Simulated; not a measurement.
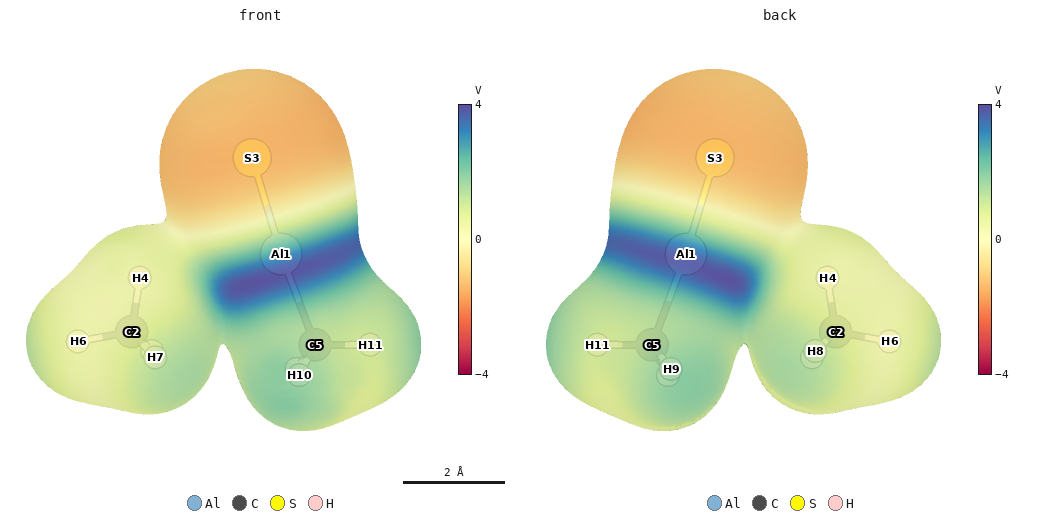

CH₃AlS···CH₄. The molecular electrostatic potential painted on the density surface at 0.004 e/bohr³, seen from the front and from behind; red is negative and blue positive.

The product side of a reaction path; geometry: PBE0-D4/def2-TZVP.

The calculation used RKS PBE0-D4/def2-TZVPP.

Input

```
crystal:
  periodic: [false, false, false]
  atoms:
    - {symbol: Al, position_ang: [-0.118180, -1.148666, -1.259281]}
    - {symbol: C, position_ang: [0.774758, 1.669743, 0.324280]}
    - {symbol: S, position_ang: [0.751463, -0.861216, -3.043264]}
    - {symbol: H, position_ang: [1.045950, 1.396489, -0.697944]}
    - {symbol: C, position_ang: [-0.998978, -1.535005, 0.418903]}
    - {symbol: H, position_ang: [1.199652, 2.648426, 0.545444]}
    - {symbol: H, position_ang: [1.177054, 0.942282, 1.030159]}
    - {symbol: H, position_ang: [-0.309647, 1.724985, 0.426831]}
    - {symbol: H, position_ang: [-1.755660, -0.779072, 0.640246]}
    - {symbol: H, position_ang: [-0.277753, -1.547301, 1.239039]}
    - {symbol: H, position_ang: [-1.488761, -2.510665, 0.375586]}
basis:
  gaussian: {orbitals: def2-TZVPP}
hamiltonian: {xc: pbe0, dispersion: d4}
output: {orbitals: {seedname: orbitals}}
```

Command:

```sh
dft run in.yaml --threads 4 --pin off --events-out ev --progress --plain --max-ram 9574MiB
```

Question: Describe the electrostatic potential map.

Answer: The most negative region (about −1.4 V) lies over S3, the most positive (about +3.9 V) over Al1.

Cost: the PBE0-D4/def2-TZVPP run behind this (11 atoms in its input) needed 8.6 s of wall time on 4 threads of Intel Xeon at 2.5 GHz. The host was shared, so the time is rough. The program was a development build.
